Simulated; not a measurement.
**BiS (element-swapped structure): how the settings move a single-point run**

Question: which choices in the input matter for BiS (element-swapped structure)?

Computed with an electronic-structure code (reference: DFT r2SCAN, plane waves, PAW, scalar-relativistic, no spin polarisation, unless a step's input says otherwise).

## Step 1: The system as given

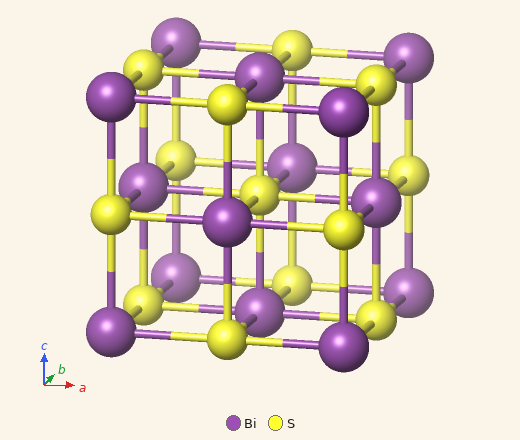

The starting structure, seen slightly off an axis (bismuth purple, sulfur yellow). Atoms on the faces are drawn again on the opposite ones. The cell drawn here is the conventional one.

Coordinates:

```cif
data_structure
_symmetry_space_group_name_H-M 'P 1'
_symmetry_Int_Tables_number 1
_cell_length_a 4.0658
_cell_length_b 4.0658
_cell_length_c 4.0658
_cell_angle_alpha 60.000
_cell_angle_beta 60.000
_cell_angle_gamma 60.000
_cell_volume 47.52
loop_
_atom_site_label
_atom_site_type_symbol
_atom_site_fract_x
_atom_site_fract_y
_atom_site_fract_z
_atom_site_occupancy
Bi1 Bi 0.00000 0.00000 0.00000 1
S1 S 0.50000 0.50000 0.50000 1
```

## Step 2: The reference run

input.yaml

```yaml
crystal:
  lattice:
    - [0.0, 2.874921, 2.874921]
    - [2.874921, 0.0, 2.874921]
    - [2.874921, 2.874921, 0.0]
  atoms:
    - { symbol: Bi, position: [0.0, 0.0, 0.0] }
    - { symbol: S, position: [0.5, 0.5, 0.5] }
  symmetry: { tolerance: 0.0003 }
kpoints:
  mp_grid: { grid: [5, 5, 5], shift: [0, 0, 0] }
magnetization:
  spin_polarized: false
scf:
  occupations: { method: fermi_dirac }
hamiltonian:
  pseudopotentials: { kind: paw }
  xc: r2scan
basis:
  ecutwfc: 500
output:
  forces: true
  stress: true
  eigenvalues: true
```

Run with:

```sh
$ dft run input.yaml --threads 1 --pin off --max-ram 2560MiB --backend cpu --events-out ev --progress --plain --runs-dir out
```

Standard output:

```text
Warning: RAYON_NUM_THREADS=1 ignored (pool sized by the plan → 1); use --threads N
Engine: dft, aarch64-unknown-linux-gnu
Pseudopotentials: kind: paw
Pseudopotential: Bi, paw, valence charge 15, recommended cutoff 500 eV (meta_gga), Bi.paw
Pseudopotential: S, paw, valence charge 6, recommended cutoff 500 eV (meta_gga), S.paw
Functional definition: r2SCAN
  parameter k0 = 0.174
  parameter k1 = 0.065
  parameter a1 = 4.9479
  exchange = r2scan_x(k0 = k0, k1 = k1, a1 = a1)
  correlation = r2scan_c
Crystal: 2 atoms, lattice volume = 47.523 Å³
Basis set: ecut = 500 eV, 1243 PW (Γ), exchange–correlation on 120×120×120 points (64 copies of the dense FFT grid, shifted against one another)
Bands: 15, of which v1, the nominal top of the filled ones, is band 11 counted from 1 (10 counted from 0)
Symmetry: 48 space group operations
Space group: Fm-3m (ITA 225), of the structure as read, at distance tolerance 1.1e-3 Å
k-points: 10 of 125
Non-local potential: Bi, projectors of the file, l = 0: 2, l = 1: 2, l = 2: 2, l = 3: 2
Non-local potential: S, projectors of the file, l = 0: 2, l = 1: 2, l = 2: 2
PAW form: soft (Blöchl's): semilocal exchange-correlation on the pseudo side does not see the compensation charge
PAW frozen core: Bi, regenerated for the run's functional (the file was generated under x = pbe(κ = 0.804, μ = 0.2195149727645171), c = pbe(β = 0.06672455060314922))
PAW frozen core: S, regenerated for the run's functional (the file was generated under x = pbe(κ = 0.804, μ = 0.2195149727645171), c = pbe(β = 0.06672455060314922))
PAW one-centre angular grid: Bi, 590 points (default); XC on 160 Gauss nodes
PAW one-centre angular grid: S, 302 points (default); XC on 160 Gauss nodes
Initial density: superposition of atomic densities (neutral atoms: chi_scale 0, normalization atom), corrected by the library's trained network
Initial wavefunctions: pseudopotential atomic-orbital guess
Functional: x = r2scan, c = r2scan; τ floored in thin density (d = 2e-4 eV/Å³)
SCF iter   1: F=—  HF=-13316.803733 eV  |F-HF|=—  |Δ(HF+E_count)|=         —  Δρ=4.60e-3  dr2=9.22e-3  dr2_τ=2.19e-3  ethr=1.77e-3  ⟨swp⟩=5.6  Hψ=875  notcnv=0
preconditioner: auto → Kerker (q_TF=auto, 2.381 Å⁻¹)  [metal: Δε(μ)=0.079 eV  Ē_g=11.629 eV  σ=0.100 eV  W_gap=0.19  n_scr=14 (ndim 8)  ℏωp=17.9 eV  f_vac=0.000  D(μ)=2.40/eV (n_scr^D=14)]
SCF iter   2: F=—  HF=-13316.816792 eV  |F-HF|=—  |Δ(HF+E_count)|=   1.31e-2  Δρ=2.68e-3  dr2=3.03e-3  dr2_τ=1.14e-4  ethr=4.39e-5  ⟨swp⟩=2.7  Hψ=353  notcnv=0
SCF iter   3: F=—  HF=-13316.816867 eV  |F-HF|=—  |Δ(HF+E_count)|=   7.56e-5  Δρ=9.92e-4  dr2=5.44e-4  dr2_τ=2.08e-5  ethr=1.44e-5  ⟨swp⟩=1.0  Hψ=149  notcnv=0
SCF iter   4: F=—  HF=-13316.816922 eV  |F-HF|=—  |Δ(HF+E_count)|=   5.52e-5  Δρ=2.26e-4  dr2=2.97e-5  dr2_τ=5.89e-7  ethr=2.59e-6  ⟨swp⟩=1.7  Hψ=211  notcnv=0
SCF iter   5: F=—  HF=-13316.816912 eV  |F-HF|=—  |Δ(HF+E_count)|=   1.03e-5  Δρ=4.78e-5  dr2=1.24e-6  dr2_τ=1.04e-7  ethr=1.41e-7  ⟨swp⟩=2.4  Hψ=210  notcnv=0
SCF iter   6: F=-13316.816912 eV  HF=-13316.816912 eV  |F-HF|=1.34e-8  |Δ(HF+E_count)|=   3.08e-8  Δρ=1.11e-5  dr2=7.05e-8  dr2_τ=1.54e-9  ethr=4.76e-10  ⟨swp⟩=4.4  Hψ=699  notcnv=0
SCF 1 converged in 6 iterations: F = -13316.816912 eV  dr2 = 7.05e-8
SCF converged after 6 iterations
Free energy (F): -13316.816912 eV
Harris-Foulkes:  -13316.816912 eV  (|F-HF|=1.34e-8)
Internal energy: -13316.743921 eV  (E = F + TS)
E sigma→0 (E₀):  -13316.780417 eV
Entropy (-TS):   -0.072991 eV (-36.496 meV/atom)
Fermi energy:    11.487182 eV
--- Per-component energies (eV) ---
  E_band       = -87.280247
  E_kinetic    = 408.684977
  E_local      = -1534.622567  (includes V_loc(G=0)·N_el)
  E_nonlocal   = 591.404577
  E_hartree    = 492.244703
  E_xc         = -233.773730
  E_vxc        = -252.569656  (∫ρ·V_xc dr)
  E_paw        = -11297.413414  (= ΣΔE_a)
  E_vpaw       = -299.915298  (= ΣTr[D̂ρ^β])
  E_aug_tail   = -0.000284  (compensation charges beyond the density's cutoff)
  E_vtau       = 15.254603  (kinetic-family band-sum trace: ∫τ·v_τ [+ j·A + Jᵃ·Aᵃ] dr)
  E_ewald      = -1744.033965
  E_core_change = 0.765780  (= ΣΔE_core)
  E_smearing   = -0.072991  (= −TS)
  E_closure    = -0.000000  (closes the sum)
  Σ components = -13316.816912   (vs F -13316.816912, Δ=0.00e0)
--- Forces (eV/Å), atoms counted from 1 ---
  atom   1  Bi    -0.00000000     0.00000000     0.00000000
  atom   2  S      0.00000000     0.00000000     0.00000000
  max |Σ_I F_I| component: 2.43e-30 eV/Å
--- Stress (GPa, compression-positive) ---
        7.366622       0.000000       0.000000
        0.000000       7.366622       0.000000
       -0.000000       0.000000       7.366622
  P = ⅓ Tr σ = 7.3666 GPa (73.666 kbar)
--- Band table (eV; the first three rows and the last of 10) ---
  k-point 0: bands = ["-13.1375", "-13.1375", "-13.1375", "-13.1281", "-13.1281", "-5.3588", "2.6546", "7.2564", "7.2564", "7.2564", "14.5823", "14.5823", "14.5823", "16.7872", "16.7872"]
  k-point 1: bands = ["-13.1374", "-13.1374", "-13.1355", "-13.1238", "-13.1238", "-4.9135", "1.3866", "7.3883", "7.3883", "8.0374", "12.5407", "12.9539", "12.9539", "16.8414", "17.6698"]
  k-point 2: bands = ["-13.1468", "-13.1468", "-13.1325", "-13.1069", "-13.1069", "-3.7705", "-0.7113", "7.7139", "7.7139", "9.1123", "10.4632", "11.2352", "11.2352", "18.4312", "19.7542"]
  k-point 9: bands = ["-13.1686", "-13.1330", "-13.1279", "-13.1128", "-13.0998", "-3.1187", "-0.3778", "5.0037", "5.0448", "8.2004", "11.6313", "14.4502", "14.4827", "17.2622", "19.3002"]
```

Run time: 2.2 s. Hardware: 1 thread of Arm Neoverse V1, shared host; peak memory 0.39 GiB.

## Step 3: Variant: pseudopotentials.kind nc

input.yaml: that of step 2 with these lines changed.

```diff
@@ -16,3 +16,3 @@
 hamiltonian:
-  pseudopotentials: { kind: paw }
+  pseudopotentials: { kind: nc }
   xc: r2scan
```

Run with:

```sh
$ dft run input.yaml --threads 1 --pin off --max-ram 2560MiB --backend cpu --events-out ev --progress --plain --runs-dir out
```

Standard output:

```text
Warning: basis.ecutwfc = 500 eV is below the records' recommended 1006.821291 eV, and the density's cutoff is lower with it unless basis.ecutrho_ratio is high enough to keep the records' density cutoff: compare with a run at a higher cutoff
Warning: RAYON_NUM_THREADS=1 ignored (pool sized by the plan → 1); use --threads N
[... 1 set-up line as earlier in the session ...]
Pseudopotentials: kind: nc
Pseudopotential: Bi, nc, valence charge 15, recommended cutoff 1006.821291 eV (normal), Bi.nc.paw
Pseudopotential: S, nc, valence charge 6, recommended cutoff 770 eV (normal), S.nc.paw
[... 6 set-up lines as earlier in the session ...]
Crystal: 2 atoms, lattice volume = 47.523 Å³
Basis set: ecut = 500 eV, 1243 PW (Γ), exchange–correlation on 120×120×120 points (64 copies of the dense FFT grid, shifted against one another)
Bands: 15, of which v1, the nominal top of the filled ones, is band 11 counted from 1 (10 counted from 0)
[... 2 set-up lines as earlier in the session ...]
k-points: 10 of 125
Non-local potential: Bi, projectors of the file, l = 0: 3, l = 1: 3, l = 2: 2, l = 3: 1
[... 1 set-up line as earlier in the session ...]
Initial density: superposition of atomic densities (chi_scale 0.1, normalization cell, long waves kept (reshape's long-wave potential 0.00 eV rms))
[... 2 set-up lines as earlier in the session ...]
iter 1 solved again at ethr=1.79e-3 eV; its pass at ethr=3.10e-3 eV (dr2=3.76e-1 eV) is discarded
SCF iter   1: F=—  HF=-2974.379594 eV  |F-HF|=—  |Δ(HF+E_count)|=         —  Δρ=4.96e-2  dr2=3.74e-1  dr2_τ=3.49e0  ethr=1.79e-3  ⟨swp⟩=1.8  Hψ=1600  notcnv=0
preconditioner: auto → Kerker (q_TF=auto, 2.381 Å⁻¹)  [metal: Δε(μ)=0.060 eV  Ē_g=19.635 eV  σ=0.100 eV  W_gap=0.15  n_scr=14 (ndim 8)  ℏωp=24.7 eV  f_vac=0.000  D(μ)=2.47/eV (n_scr^D=14)]
SCF iter   2: F=—  HF=-2974.416117 eV  |F-HF|=—  |Δ(HF+E_count)|=   3.65e-2  Δρ=2.59e-2  dr2=1.13e-1  dr2_τ=7.85e-2  ethr=1.78e-3  ⟨swp⟩=3.9  Hψ=291  notcnv=0
SCF iter   3: F=—  HF=-2974.426000 eV  |F-HF|=—  |Δ(HF+E_count)|=   9.88e-3  Δρ=3.69e-3  dr2=5.84e-3  dr2_τ=1.08e-3  ethr=5.40e-4  ⟨swp⟩=4.2  Hψ=388  notcnv=0
SCF iter   4: F=—  HF=-2974.426732 eV  |F-HF|=—  |Δ(HF+E_count)|=   7.32e-4  Δρ=1.83e-3  dr2=1.18e-3  dr2_τ=4.70e-3  ethr=2.78e-5  ⟨swp⟩=3.1  Hψ=341  notcnv=0
SCF iter   5: F=—  HF=-2974.426401 eV  |F-HF|=—  |Δ(HF+E_count)|=   3.31e-4  Δρ=6.63e-4  dr2=1.31e-4  dr2_τ=1.64e-4  ethr=5.61e-6  ⟨swp⟩=3.6  Hψ=334  notcnv=0
SCF iter   6: F=—  HF=-2974.426383 eV  |F-HF|=—  |Δ(HF+E_count)|=   1.82e-5  Δρ=1.27e-4  dr2=6.08e-6  dr2_τ=9.41e-6  ethr=6.22e-7  ⟨swp⟩=2.9  Hψ=318  notcnv=0
SCF iter   7: F=—  HF=-2974.426383 eV  |F-HF|=—  |Δ(HF+E_count)|=   2.39e-7  Δρ=2.44e-5  dr2=3.19e-7  dr2_τ=4.60e-7  ethr=2.89e-8  ⟨swp⟩=3.9  Hψ=354  notcnv=0
SCF iter   8: F=-2974.426383 eV  HF=-2974.426383 eV  |F-HF|=3.22e-9  |Δ(HF+E_count)|=   4.12e-8  Δρ=3.41e-6  dr2=3.85e-9  dr2_τ=3.61e-10  ethr=4.76e-10  ⟨swp⟩=11.9  Hψ=1029  notcnv=0
SCF 1 converged in 8 iterations: F = -2974.426383 eV  dr2 = 3.85e-9
SCF converged after 8 iterations
Free energy (F): -2974.426383 eV
Harris-Foulkes:  -2974.426383 eV  (|F-HF|=3.22e-9)
Internal energy: -2974.352936 eV  (E = F + TS)
E sigma→0 (E₀):  -2974.389659 eV
Entropy (-TS):   -0.073447 eV (-36.724 meV/atom)
Fermi energy:    11.583838 eV
--- Per-component energies (eV) ---
  E_band       = -84.668537
  E_kinetic    = 1221.717651
  E_local      = -1387.022795  (includes V_loc(G=0)·N_el)
  E_nonlocal   = -397.424501
  E_hartree    = 467.962102
  E_xc         = -1135.551428
  E_vxc        = -497.115119  (∫ρ·V_xc dr)
  E_vtau       = 39.253713  (kinetic-family band-sum trace: ∫τ·v_τ [+ j·A + Jᵃ·Aᵃ] dr)
  E_ewald      = -1744.033965
  E_smearing   = -0.073447  (= −TS)
  E_closure    = -0.000000  (closes the sum)
  Σ components = -2974.426383   (vs F -2974.426383, Δ=0.00e0)
--- Forces (eV/Å), atoms counted from 1 ---
  atom   1  Bi    -0.00000000     0.00000000     0.00000000
  atom   2  S      0.00000000    -0.00000000     0.00000000
  max |Σ_I F_I| component: 6.74e-31 eV/Å
--- Stress (GPa, compression-positive) ---
        7.439461      -0.000000      -0.000000
       -0.000000       7.439461       0.000000
        0.000000       0.000000       7.439461
  P = ⅓ Tr σ = 7.4395 GPa (74.395 kbar)
--- Band table (eV; the first three rows and the last of 10) ---
  k-point 0: bands = ["-13.0390", "-13.0390", "-13.0298", "-13.0298", "-13.0298", "-5.2748", "2.6739", "7.3561", "7.3561", "7.3561", "14.6440", "14.6440", "14.6440", "16.9874", "16.9874"]
  k-point 1: bands = ["-13.0012", "-12.9949", "-12.9949", "-12.9355", "-12.9355", "-4.8286", "1.4213", "7.4920", "7.4920", "8.1218", "12.6236", "13.0516", "13.0516", "16.9971", "17.8820"]
  k-point 2: bands = ["-12.9949", "-12.9949", "-12.9788", "-12.9232", "-12.9232", "-3.6779", "-0.6732", "7.8258", "7.8258", "9.1851", "10.5511", "11.3410", "11.3410", "18.5693", "19.9807"]
  k-point 9: bands = ["-13.0253", "-12.9830", "-12.9625", "-12.9247", "-12.8850", "-3.0217", "-0.3541", "5.1080", "5.1474", "8.2945", "11.7281", "14.5456", "14.6004", "17.3928", "19.4761"]
```

It took 2.4 s on 1 thread of Arm Neoverse V1, shared host; peak memory 0.34 GiB.

After a change of potentials the difference of the totals has no physical meaning; pressure, gap, moments and forces, where computed, barely move. The cutoff is far under what these potentials recommend, so these values carry a basis error that can be large.

## Step 4: Changing settings: n_extra_bands 32

input.yaml: that of step 2 with these lines changed.

```diff
@@ -15,2 +15,3 @@
   occupations: { method: fermi_dirac }
+  n_extra_bands: 32
 hamiltonian:
@@ -24 +25,5 @@
   eigenvalues: true
+  write_density: true
+  write_potential: true
+  elf: true
+  volumetric_format: npy
```

Run with:

```sh
$ dft run input.yaml --threads 1 --pin off --max-ram 2560MiB --backend cpu --events-out ev --progress --plain --runs-dir out
```

Standard output:

```text
Warning: RAYON_NUM_THREADS=1 ignored (pool sized by the plan → 1); use --threads N
scf.n_extra_bands = 32 over 11 filled bands (N_el = 21.0): the run solves 43 bands
[... 10 set-up lines as earlier in the session ...]
Crystal: 2 atoms, lattice volume = 47.523 Å³
Basis set: ecut = 500 eV, 1243 PW (Γ), exchange–correlation on 120×120×120 points (64 copies of the dense FFT grid, shifted against one another)
Bands: 43, of which v1, the nominal top of the filled ones, is band 11 counted from 1 (10 counted from 0)
[... 2 set-up lines as earlier in the session ...]
k-points: 10 of 125
[... 10 set-up lines as earlier in the session ...]
SCF iter   1: F=—  HF=-13316.803820 eV  |F-HF|=—  |Δ(HF+E_count)|=         —  Δρ=4.69e-3  dr2=9.92e-3  dr2_τ=2.21e-3  ethr=1.77e-3  ⟨swp⟩=6.1  Hψ=2039  notcnv=0  defer=214
preconditioner: auto → Kerker (q_TF=auto, 2.381 Å⁻¹)  [metal: Δε(μ)=0.079 eV  Ē_g=28.336 eV  σ=0.100 eV  W_gap=0.19  n_scr=14 (ndim 8)  ℏωp=17.9 eV  f_vac=0.000  D(μ)=2.40/eV (n_scr^D=14)]
SCF iter   2: F=—  HF=-13316.816741 eV  |F-HF|=—  |Δ(HF+E_count)|=   1.29e-2  Δρ=2.64e-3  dr2=2.91e-3  dr2_τ=1.18e-4  ethr=4.72e-5  ⟨swp⟩=2.7  Hψ=655  notcnv=0  defer=237
SCF iter   3: F=—  HF=-13316.816861 eV  |F-HF|=—  |Δ(HF+E_count)|=   1.20e-4  Δρ=1.06e-3  dr2=6.15e-4  dr2_τ=1.76e-5  ethr=1.38e-5  ⟨swp⟩=1.0  Hψ=190  notcnv=0  defer=237
SCF iter   4: F=—  HF=-13316.816915 eV  |F-HF|=—  |Δ(HF+E_count)|=   5.35e-5  Δρ=2.34e-4  dr2=2.90e-5  dr2_τ=4.63e-7  ethr=2.93e-6  ⟨swp⟩=1.9  Hψ=262  notcnv=0  defer=237
SCF iter   5: F=—  HF=-13316.816912 eV  |F-HF|=—  |Δ(HF+E_count)|=   2.44e-6  Δρ=3.76e-5  dr2=9.81e-7  dr2_τ=9.75e-8  ethr=1.38e-7  ⟨swp⟩=2.2  Hψ=231  notcnv=0  defer=237
SCF iter   6: F=-13316.816912 eV  HF=-13316.816912 eV  |F-HF|=2.64e-8  |Δ(HF+E_count)|=   4.70e-9  Δρ=1.09e-5  dr2=7.52e-8  dr2_τ=1.15e-9  ethr=4.76e-10  ⟨swp⟩=19.7  Hψ=4150  notcnv=0
SCF 1 converged in 6 iterations: F = -13316.816912 eV  dr2 = 7.52e-8
SCF converged after 6 iterations
Free energy (F): -13316.816912 eV
Harris-Foulkes:  -13316.816912 eV  (|F-HF|=2.64e-8)
Internal energy: -13316.743921 eV  (E = F + TS)
E sigma→0 (E₀):  -13316.780416 eV
Entropy (-TS):   -0.072991 eV (-36.496 meV/atom)
Fermi energy:    11.487161 eV
--- Per-component energies (eV) ---
  E_band       = -87.281115
  E_kinetic    = 408.684957
  E_local      = -1534.623444  (includes V_loc(G=0)·N_el)
  E_nonlocal   = 591.405109
  E_hartree    = 492.245225
  E_xc         = -233.773724
  E_vxc        = -252.569648  (∫ρ·V_xc dr)
  E_paw        = -11297.413575  (= ΣΔE_a)
  E_vpaw       = -299.915724  (= ΣTr[D̂ρ^β])
  E_aug_tail   = -0.000284  (compensation charges beyond the density's cutoff)
  E_vtau       = 15.254605  (kinetic-family band-sum trace: ∫τ·v_τ [+ j·A + Jᵃ·Aᵃ] dr)
  E_ewald      = -1744.033965
  E_core_change = 0.765780  (= ΣΔE_core)
  E_smearing   = -0.072991  (= −TS)
  E_closure    = -0.000000  (closes the sum)
  Σ components = -13316.816912   (vs F -13316.816912, Δ=0.00e0)
--- Forces (eV/Å), atoms counted from 1 ---
  atom   1  Bi    -0.00000000    -0.00000000    -0.00000000
  atom   2  S      0.00000000    -0.00000000     0.00000000
  max |Σ_I F_I| component: 9.07e-30 eV/Å
--- Stress (GPa, compression-positive) ---
        7.366571       0.000000      -0.000000
        0.000000       7.366571       0.000000
       -0.000000      -0.000000       7.366571
  P = ⅓ Tr σ = 7.3666 GPa (73.666 kbar)
--- Band table (eV; the first three rows and the last of 10) ---
  k-point 0: bands = ["-13.1376", "-13.1376", "-13.1376", "-13.1282", "-13.1282", "-5.3588", "2.6545", "7.2564", "7.2564", "7.2564", "14.5823", "14.5823", "14.5823", "16.7872", "16.7872", "16.7872", "19.1476", "19.1476", "19.1801", "19.9439", "31.7602", "31.7602", "31.7602", "32.8746", "32.8746", "32.8746", "33.3029", "33.3029", "33.3029", "35.6124", "35.6124", "41.6620", "41.7911", "42.6759", "42.6759", "42.6759", "44.8719", "44.8719", "47.0549", "47.0549", "47.0549", "47.7626", "47.7626"]
  k-point 1: bands = ["-13.1374", "-13.1374", "-13.1356", "-13.1238", "-13.1238", "-4.9135", "1.3865", "7.3883", "7.3883", "8.0374", "12.5407", "12.9539", "12.9539", "16.8414", "17.6698", "17.6698", "21.5080", "21.5080", "21.7722", "22.5854", "28.3855", "28.5128", "28.5128", "32.6455", "32.6455", "33.6070", "33.6070", "33.6220", "34.1960", "37.6355", "37.6355", "39.6921", "41.2387", "41.2387", "41.3026", "42.9366", "42.9366", "43.5047", "44.4513", "45.6665", "46.2236", "46.2236", "47.4988"]
  k-point 2: bands = ["-13.1469", "-13.1469", "-13.1326", "-13.1070", "-13.1070", "-3.7705", "-0.7113", "7.7138", "7.7138", "9.1122", "10.4631", "11.2352", "11.2352", "18.4312", "19.7542", "19.7542", "22.1150", "24.2726", "24.2726", "25.4964", "25.4964", "26.7349", "29.9973", "31.9362", "31.9362", "33.2488", "33.7648", "33.7648", "34.2656", "34.5427", "36.7148", "36.7148", "37.8480", "39.0907", "39.0907", "41.9263", "42.3800", "43.1670", "43.1670", "45.0224", "45.1485", "45.1485", "47.8810"]
  k-point 9: bands = ["-13.1687", "-13.1331", "-13.1280", "-13.1129", "-13.0999", "-3.1187", "-0.3779", "5.0037", "5.0447", "8.2004", "11.6313", "14.4502", "14.4827", "17.2621", "19.3002", "22.0664", "22.1190", "23.3503", "25.5115", "25.7584", "26.7034", "28.1375", "29.3770", "29.6693", "29.9378", "30.6446", "31.7808", "33.8523", "34.2893", "34.4637", "35.7007", "35.9184", "38.0854", "38.2884", "40.1210", "40.9005", "43.1802", "43.3552", "44.2152", "45.1312", "45.8289", "46.3423", "48.3951"]
```

Run time: 4 s. Hardware: 1 thread of Arm Neoverse V1, shared host; peak memory 0.4 GiB.

Energy and cycle count are those of the reference, so the change (band count) left the result and the number of cycles as they were.

(Part 1 of 2 ends here.)
